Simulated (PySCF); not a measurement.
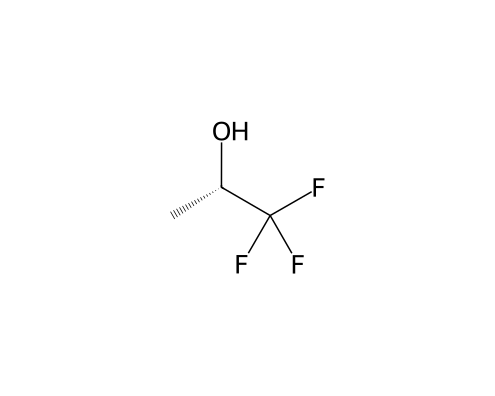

(Drawn from a calculation with PySCF.)

Skeletal drawing of a molecule.

### Give its SMILES.

C[C@H](O)C(F)(F)F

### What is the molecular formula?

C3H5F3O.

### An optimisation with PBE0-D3(BJ)/def2-SVP gave a structure of which point group?

C1.

Cost: the PBE0-D3(BJ)/def2-SVP geometry optimisation behind this (12 atoms in its input) took 74 s of wall time on one thread (processor not recorded).
